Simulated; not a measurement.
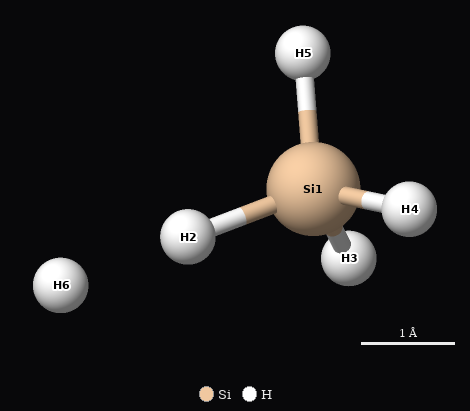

Fig. 1: The input geometry (ball-and-stick view, seen at a tilt; atoms are numbered from 1 in the order of the input).

## Molecular dynamics of SiH5 (part 1 of 3)

- system: SiH5, multiplicity 2
- method: UKS PBE/def2-SVP

It belongs to a series of runs on one base structure; here: dynamics from the highest image of the converged band. Figures and captions count atoms from 1; the log counts them from 0 in places.

### Input file
```yaml
crystal:
  periodic: [false, false, false]
  atoms:
    - { symbol: Si, position_ang: [0.000282, 0.0, -0.038909] }
    - { symbol: H, position_ang: [9.4e-05, 0.0, 1.49809] }
    - { symbol: H, position_ang: [1.420196, 0.0, -0.531427] }
    - { symbol: H, position_ang: [-0.709582, 1.229625, -0.531701] }
    - { symbol: H, position_ang: [-0.709582, -1.229625, -0.531701] }
    - { symbol: H, position_ang: [-6.0e-06, 0.0, 3.057049] }
magnetization:
  spin_polarized: true
  initial_magnetization: 1
basis:
  gaussian: { orbitals: def2-SVP }
hamiltonian:
  xc: pbe
md:
  timestep: 0.5
  n_steps: 200
  ensemble: nve
  temperature: 300.0
  initial_velocities: maxwell_boltzmann
  seed: 5544
```

Run on 1 thread of Arm Neoverse V1, 24 GiB of memory available, shared host.

Launch command:
```bash
dft run input.yaml --threads 1 --pin off --max-ram 2048MiB --backend cpu --events-out ev --progress --plain --runs-dir out
```

### What the program printed
```
Engine: dft, aarch64-unknown-linux-gnu
Functional definition: PBE
  parameter kappa = 0.804
  parameter beta = 0.06672455060314922
  exchange = pbe_x(kappa = kappa, mu = beta*pi^2/3)
  correlation = pbe_c(beta = beta)
486 factors; their error is unknown
mean field evaluation 1: about -7948.2556 eV, gradient 7.7e0 eV
mean field evaluation 2: about -7948.7368 eV, gradient 3.3e0 eV
mean field evaluation 4: about -7948.8554 eV, gradient 1.7e-1 eV
mean field evaluation 8: about -7948.8204 eV, gradient 1.2e-2 eV
mean field -7948.82040156 eV, -292.1137618533 hartree, gradient 2.4e-5 eV, S^2 0.751948; 0 other end points of the search recorded, 0 dependent functions left out
the calculation of the forces begins
reference -7948.82043627 eV, -292.1137631291 hartree; 10, 9 occupied and 33, 34 virtual orbitals, 486 factors
md step     0: t =     0.00 fs  T =   300.0 K  F+E_penalty+E_count = -7948.82040156 eV  E_kin = 0.155112 eV  conserved = -7948.66528956 eV  (25 SCF iters)
these checks for a lower state are left out or cut short: starts, cluster_reference, orbital_swaps, neighbouring_geometries, increment
486 factors; their error is unknown
mean field evaluation 16: about -7948.8503 eV, gradient 4.3e-1 eV
mean field -7948.81595368 eV, -292.1135983967 hartree, gradient 2.3e-5 eV, S^2 0.752026; 0 other end points of the search recorded, 0 dependent functions left out
the calculation of the forces begins
reference -7948.81598837 eV, -292.1135996715 hartree; 10, 9 occupied and 33, 34 virtual orbitals, 486 factors
md step     1: t =     0.50 fs  T =   291.5 K  F+E_penalty+E_count = -7948.81595368 eV  E_kin = 0.150721 eV  conserved = -7948.66523291 eV  (26 SCF iters)
[... from here on the SCF iterations and repeated set-up lines of each step are left out, up to the last step ...]
md step     2: t =     1.00 fs  T =   268.0 K  F+E_penalty+E_count = -7948.80368431 eV  E_kin = 0.138578 eV  conserved = -7948.66510589 eV  (25 SCF iters)
md step     3: t =     1.50 fs  T =   233.3 K  F+E_penalty+E_count = -7948.78555476 eV  E_kin = 0.120625 eV  conserved = -7948.66492949 eV  (25 SCF iters)
md step     4: t =     2.00 fs  T =   192.6 K  F+E_penalty+E_count = -7948.76431664 eV  E_kin = 0.099585 eV  conserved = -7948.66473188 eV  (26 SCF iters)
md step     5: t =     2.50 fs  T =   151.9 K  F+E_penalty+E_count = -7948.74306919 eV  E_kin = 0.078525 eV  conserved = -7948.66454422 eV  (25 SCF iters)
md step     6: t =     3.00 fs  T =   116.8 K  F+E_penalty+E_count = -7948.72476455 eV  E_kin = 0.060368 eV  conserved = -7948.66439611 eV  (21 SCF iters)
md step     7: t =     3.50 fs  T =    91.7 K  F+E_penalty+E_count = -7948.71173639 eV  E_kin = 0.047426 eV  conserved = -7948.66431041 eV  (21 SCF iters)
md step     8: t =     4.00 fs  T =    79.4 K  F+E_penalty+E_count = -7948.70533989 eV  E_kin = 0.041042 eV  conserved = -7948.66429785 eV  (20 SCF iters)
md step     9: t =     4.50 fs  T =    80.1 K  F+E_penalty+E_count = -7948.70578016 eV  E_kin = 0.041425 eV  conserved = -7948.66435507 eV  (21 SCF iters)
md step    10: t =     5.00 fs  T =    92.2 K  F+E_penalty+E_count = -7948.71215984 eV  E_kin = 0.047693 eV  conserved = -7948.66446646 eV  (21 SCF iters)
md step    11: t =     5.50 fs  T =   112.4 K  F+E_penalty+E_count = -7948.72271821 eV  E_kin = 0.058109 eV  conserved = -7948.66460920 eV  (20 SCF iters)
md step    12: t =     6.00 fs  T =   136.2 K  F+E_penalty+E_count = -7948.73518736 eV  E_kin = 0.070428 eV  conserved = -7948.66475921 eV  (26 SCF iters)
md step    13: t =     6.50 fs  T =   159.1 K  F+E_penalty+E_count = -7948.74717529 eV  E_kin = 0.082280 eV  conserved = -7948.66489536 eV  (25 SCF iters)
md step    14: t =     7.00 fs  T =   177.0 K  F+E_penalty+E_count = -7948.75650674 eV  E_kin = 0.091505 eV  conserved = -7948.66500192 eV  (24 SCF iters)
md step    15: t =     7.50 fs  T =   186.5 K  F+E_penalty+E_count = -7948.76148759 eV  E_kin = 0.096419 eV  conserved = -7948.66506828 eV  (26 SCF iters)
md step    16: t =     8.00 fs  T =   185.7 K  F+E_penalty+E_count = -7948.76109242 eV  E_kin = 0.096007 eV  conserved = -7948.66508568 eV  (27 SCF iters)
md step    17: t =     8.50 fs  T =   174.2 K  F+E_penalty+E_count = -7948.75509665 eV  E_kin = 0.090048 eV  conserved = -7948.66504842 eV  (27 SCF iters)
md step    18: t =     9.00 fs  T =   153.2 K  F+E_penalty+E_count = -7948.74415492 eV  E_kin = 0.079198 eV  conserved = -7948.66495659 eV  (26 SCF iters)
md step    19: t =     9.50 fs  T =   125.7 K  F+E_penalty+E_count = -7948.72980112 eV  E_kin = 0.064985 eV  conserved = -7948.66481624 eV  (26 SCF iters)
md step    20: t =    10.00 fs  T =    96.1 K  F+E_penalty+E_count = -7948.71433333 eV  E_kin = 0.049689 eV  conserved = -7948.66464402 eV  (25 SCF iters)
md step    21: t =    10.50 fs  T =    69.7 K  F+E_penalty+E_count = -7948.70053174 eV  E_kin = 0.036063 eV  conserved = -7948.66446869 eV  (27 SCF iters)
md step    22: t =    11.00 fs  T =    52.0 K  F+E_penalty+E_count = -7948.69119879 eV  E_kin = 0.026873 eV  conserved = -7948.66432625 eV  (22 SCF iters)
md step    23: t =    11.50 fs  T =    47.1 K  F+E_penalty+E_count = -7948.68858880 eV  E_kin = 0.024337 eV  conserved = -7948.66425228 eV  (22 SCF iters)
md step    24: t =    12.00 fs  T =    57.2 K  F+E_penalty+E_count = -7948.69386346 eV  E_kin = 0.029594 eV  conserved = -7948.66426920 eV  (21 SCF iters)
md step    25: t =    12.50 fs  T =    82.0 K  F+E_penalty+E_count = -7948.70675119 eV  E_kin = 0.042373 eV  conserved = -7948.66437780 eV  (21 SCF iters)
md step    26: t =    13.00 fs  T =   117.9 K  F+E_penalty+E_count = -7948.72553832 eV  E_kin = 0.060982 eV  conserved = -7948.66455629 eV  (21 SCF iters)
md step    27: t =    13.50 fs  T =   159.8 K  F+E_penalty+E_count = -7948.74740809 eV  E_kin = 0.082641 eV  conserved = -7948.66476698 eV  (26 SCF iters)
md step    28: t =    14.00 fs  T =   201.3 K  F+E_penalty+E_count = -7948.76902456 eV  E_kin = 0.104056 eV  conserved = -7948.66496816 eV  (25 SCF iters)
md step    29: t =    14.50 fs  T =   236.1 K  F+E_penalty+E_count = -7948.78718694 eV  E_kin = 0.122063 eV  conserved = -7948.66512379 eV  (25 SCF iters)
md step    30: t =    15.00 fs  T =   259.5 K  F+E_penalty+E_count = -7948.79939559 eV  E_kin = 0.134185 eV  conserved = -7948.66521034 eV  (25 SCF iters)
md step    31: t =    15.50 fs  T =   268.9 K  F+E_penalty+E_count = -7948.80422947 eV  E_kin = 0.139010 eV  conserved = -7948.66521927 eV  (25 SCF iters)
md step    32: t =    16.00 fs  T =   263.7 K  F+E_penalty+E_count = -7948.80150292 eV  E_kin = 0.136350 eV  conserved = -7948.66515333 eV  (25 SCF iters)
md step    33: t =    16.50 fs  T =   246.0 K  F+E_penalty+E_count = -7948.79222405 eV  E_kin = 0.127198 eV  conserved = -7948.66502619 eV  (25 SCF iters)
md step    34: t =    17.00 fs  T =   219.6 K  F+E_penalty+E_count = -7948.77837873 eV  E_kin = 0.113519 eV  conserved = -7948.66485976 eV  (25 SCF iters)
md step    35: t =    17.50 fs  T =   189.3 K  F+E_penalty+E_count = -7948.76257821 eV  E_kin = 0.097895 eV  conserved = -7948.66468282 eV  (25 SCF iters)
md step    36: t =    18.00 fs  T =   160.7 K  F+E_penalty+E_count = -7948.74760822 eV  E_kin = 0.083083 eV  conserved = -7948.66452537 eV  (25 SCF iters)
md step    37: t =    18.50 fs  T =   138.4 K  F+E_penalty+E_count = -7948.73594918 eV  E_kin = 0.071535 eV  conserved = -7948.66441428 eV  (22 SCF iters)
md step    38: t =    19.00 fs  T =   125.7 K  F+E_penalty+E_count = -7948.72935033 eV  E_kin = 0.064983 eV  conserved = -7948.66436780 eV  (21 SCF iters)
md step    39: t =    19.50 fs  T =   124.1 K  F+E_penalty+E_count = -7948.72854687 eV  E_kin = 0.064157 eV  conserved = -7948.66439031 eV  (21 SCF iters)
md step    40: t =    20.00 fs  T =   132.9 K  F+E_penalty+E_count = -7948.73318552 eV  E_kin = 0.068713 eV  conserved = -7948.66447281 eV  (22 SCF iters)
md step    41: t =    20.50 fs  T =   149.6 K  F+E_penalty+E_count = -7948.74196132 eV  E_kin = 0.077365 eV  conserved = -7948.66459594 eV  (21 SCF iters)
md step    42: t =    21.00 fs  T =   170.5 K  F+E_penalty+E_count = -7948.75291604 eV  E_kin = 0.088180 eV  conserved = -7948.66473622 eV  (23 SCF iters)
md step    43: t =    21.50 fs  T =   191.4 K  F+E_penalty+E_count = -7948.76380935 eV  E_kin = 0.098938 eV  conserved = -7948.66487108 eV  (26 SCF iters)
md step    44: t =    22.00 fs  T =   207.9 K  F+E_penalty+E_count = -7948.77247888 eV  E_kin = 0.107496 eV  conserved = -7948.66498271 eV  (27 SCF iters)
md step    45: t =    22.50 fs  T =   216.8 K  F+E_penalty+E_count = -7948.77713332 eV  E_kin = 0.112074 eV  conserved = -7948.66505893 eV  (27 SCF iters)
md step    46: t =    23.00 fs  T =   215.6 K  F+E_penalty+E_count = -7948.77656329 eV  E_kin = 0.111472 eV  conserved = -7948.66509172 eV  (28 SCF iters)
md step    47: t =    23.50 fs  T =   203.5 K  F+E_penalty+E_count = -7948.77028219 eV  E_kin = 0.105208 eV  conserved = -7948.66507375 eV  (28 SCF iters)
md step    48: t =    24.00 fs  T =   181.1 K  F+E_penalty+E_count = -7948.75862356 eV  E_kin = 0.093620 eV  conserved = -7948.66500347 eV  (28 SCF iters)
md step    49: t =    24.50 fs  T =   150.7 K  F+E_penalty+E_count = -7948.74277572 eV  E_kin = 0.077894 eV  conserved = -7948.66488196 eV  (28 SCF iters)
md step    50: t =    25.00 fs  T =   116.1 K  F+E_penalty+E_count = -7948.72474246 eV  E_kin = 0.060023 eV  conserved = -7948.66471937 eV  (28 SCF iters)
md step    51: t =    25.50 fs  T =    82.5 K  F+E_penalty+E_count = -7948.70716676 eV  E_kin = 0.042630 eV  conserved = -7948.66453673 eV  (28 SCF iters)
md step    52: t =    26.00 fs  T =    55.3 K  F+E_penalty+E_count = -7948.69298329 eV  E_kin = 0.028617 eV  conserved = -7948.66436605 eV  (21 SCF iters)
md step    53: t =    26.50 fs  T =    40.0 K  F+E_penalty+E_count = -7948.68490856 eV  E_kin = 0.020664 eV  conserved = -7948.66424445 eV  (22 SCF iters)
md step    54: t =    27.00 fs  T =    40.0 K  F+E_penalty+E_count = -7948.68486243 eV  E_kin = 0.020659 eV  conserved = -7948.66420377 eV  (21 SCF iters)
md step    55: t =    27.50 fs  T =    56.5 K  F+E_penalty+E_count = -7948.69348096 eV  E_kin = 0.029222 eV  conserved = -7948.66425892 eV  (21 SCF iters)
md step    56: t =    28.00 fs  T =    88.0 K  F+E_penalty+E_count = -7948.70989174 eV  E_kin = 0.045490 eV  conserved = -7948.66440153 eV  (21 SCF iters)
md step    57: t =    28.50 fs  T =   130.1 K  F+E_penalty+E_count = -7948.73184731 eV  E_kin = 0.067246 eV  conserved = -7948.66460156 eV  (28 SCF iters)
md step    58: t =    29.00 fs  T =   176.7 K  F+E_penalty+E_count = -7948.75619004 eV  E_kin = 0.091373 eV  conserved = -7948.66481701 eV  (27 SCF iters)
md step    59: t =    29.50 fs  T =   221.5 K  F+E_penalty+E_count = -7948.77950687 eV  E_kin = 0.114502 eV  conserved = -7948.66500514 eV  (28 SCF iters)
md step    60: t =    30.00 fs  T =   258.5 K  F+E_penalty+E_count = -7948.79879546 eV  E_kin = 0.133662 eV  conserved = -7948.66513329 eV  (25 SCF iters)
md step    61: t =    30.50 fs  T =   283.9 K  F+E_penalty+E_count = -7948.81198710 eV  E_kin = 0.146805 eV  conserved = -7948.66518181 eV  (27 SCF iters)
md step    62: t =    31.00 fs  T =   296.1 K  F+E_penalty+E_count = -7948.81825818 eV  E_kin = 0.153110 eV  conserved = -7948.66514840 eV  (27 SCF iters)
md step    63: t =    31.50 fs  T =   296.0 K  F+E_penalty+E_count = -7948.81810276 eV  E_kin = 0.153063 eV  conserved = -7948.66503965 eV  (27 SCF iters)
md step    64: t =    32.00 fs  T =   286.9 K  F+E_penalty+E_count = -7948.81321374 eV  E_kin = 0.148340 eV  conserved = -7948.66487420 eV  (28 SCF iters)
md step    65: t =    32.50 fs  T =   273.7 K  F+E_penalty+E_count = -7948.80618983 eV  E_kin = 0.141511 eV  conserved = -7948.66467878 eV  (27 SCF iters)
md step    66: t =    33.00 fs  T =   262.3 K  F+E_penalty+E_count = -7948.80011691 eV  E_kin = 0.135632 eV  conserved = -7948.66448454 eV  (27 SCF iters)
md step    67: t =    33.50 fs  T =   258.7 K  F+E_penalty+E_count = -7948.79807532 eV  E_kin = 0.133752 eV  conserved = -7948.66432296 eV  (27 SCF iters)
md step    68: t =    34.00 fs  T =   267.7 K  F+E_penalty+E_count = -7948.80264342 eV  E_kin = 0.138422 eV  conserved = -7948.66422116 eV  (27 SCF iters)
md step    69: t =    34.50 fs  T =   292.6 K  F+E_penalty+E_count = -7948.81547772 eV  E_kin = 0.151280 eV  conserved = -7948.66419775 eV  (27 SCF iters)
md step    70: t =    35.00 fs  T =   334.2 K  F+E_penalty+E_count = -7948.83703204 eV  E_kin = 0.172769 eV  conserved = -7948.66426283 eV  (27 SCF iters)
md step    71: t =    35.50 fs  T =   390.7 K  F+E_penalty+E_count = -7948.86641950 eV  E_kin = 0.201996 eV  conserved = -7948.66442361 eV  (27 SCF iters)
md step    72: t =    36.00 fs  T =   457.7 K  F+E_penalty+E_count = -7948.90134131 eV  E_kin = 0.236647 eV  conserved = -7948.66469428 eV  (26 SCF iters)
md step    73: t =    36.50 fs  T =   527.7 K  F+E_penalty+E_count = -7948.93794832 eV  E_kin = 0.272845 eV  conserved = -7948.66510347 eV  (27 SCF iters)
md step    74: t =    37.00 fs  T =   589.7 K  F+E_penalty+E_count = -7948.97055447 eV  E_kin = 0.304874 eV  conserved = -7948.66568048 eV  (27 SCF iters)
md step    75: t =    37.50 fs  T =   628.6 K  F+E_penalty+E_count = -7948.99143199 eV  E_kin = 0.325035 eV  conserved = -7948.66639723 eV  (26 SCF iters)
md step    76: t =    38.00 fs  T =   627.7 K  F+E_penalty+E_count = -7948.99158230 eV  E_kin = 0.324538 eV  conserved = -7948.66704412 eV  (25 SCF iters)
md step    77: t =    38.50 fs  T =   574.6 K  F+E_penalty+E_count = -7948.96420503 eV  E_kin = 0.297088 eV  conserved = -7948.66711744 eV  (25 SCF iters)
md step    78: t =    39.00 fs  T =   475.6 K  F+E_penalty+E_count = -7948.91195818 eV  E_kin = 0.245897 eV  conserved = -7948.66606094 eV  (25 SCF iters)
md step    79: t =    39.50 fs  T =   367.1 K  F+E_penalty+E_count = -7948.85388313 eV  E_kin = 0.189780 eV  conserved = -7948.66410347 eV  (24 SCF iters)
md step    80: t =    40.00 fs  T =   304.7 K  F+E_penalty+E_count = -7948.82033396 eV  E_kin = 0.157542 eV  conserved = -7948.66279244 eV  (25 SCF iters)
md step    81: t =    40.50 fs  T =   323.4 K  F+E_penalty+E_count = -7948.83065855 eV  E_kin = 0.167195 eV  conserved = -7948.66346342 eV  (27 SCF iters)
md step    82: t =    41.00 fs  T =   405.8 K  F+E_penalty+E_count = -7948.87517988 eV  E_kin = 0.209840 eV  conserved = -7948.66533988 eV  (27 SCF iters)
md step    83: t =    41.50 fs  T =   500.9 K  F+E_penalty+E_count = -7948.92567539 eV  E_kin = 0.258992 eV  conserved = -7948.66668381 eV  (26 SCF iters)
md step    84: t =    42.00 fs  T =   566.6 K  F+E_penalty+E_count = -7948.95981924 eV  E_kin = 0.292959 eV  conserved = -7948.66686066 eV  (26 SCF iters)
md step    85: t =    42.50 fs  T =   590.8 K  F+E_penalty+E_count = -7948.97181129 eV  E_kin = 0.305491 eV  conserved = -7948.66632059 eV  (27 SCF iters)
md step    86: t =    43.00 fs  T =   583.3 K  F+E_penalty+E_count = -7948.96724001 eV  E_kin = 0.301582 eV  conserved = -7948.66565795 eV  (26 SCF iters)
md step    87: t =    43.50 fs  T =   559.8 K  F+E_penalty+E_count = -7948.95462428 eV  E_kin = 0.289451 eV  conserved = -7948.66517296 eV  (27 SCF iters)
md step    88: t =    44.00 fs  T =   533.3 K  F+E_penalty+E_count = -7948.94062027 eV  E_kin = 0.275712 eV  conserved = -7948.66490779 eV  (28 SCF iters)
md step    89: t =    44.50 fs  T =   511.0 K  F+E_penalty+E_count = -7948.92900880 eV  E_kin = 0.264220 eV  conserved = -7948.66478870 eV  (28 SCF iters)
md step    90: t =    45.00 fs  T =   496.7 K  F+E_penalty+E_count = -7948.92155916 eV  E_kin = 0.256838 eV  conserved = -7948.66472102 eV  (28 SCF iters)
md step    91: t =    45.50 fs  T =   492.6 K  F+E_penalty+E_count = -7948.91933037 eV  E_kin = 0.254697 eV  conserved = -7948.66463296 eV  (28 SCF iters)
```

Run time: the PBE/def2-SVP dynamics run behind this (6 atoms in its input) took 3.3 min of wall time on one thread of Arm Neoverse V1. The machine was shared, and the program was a development build.
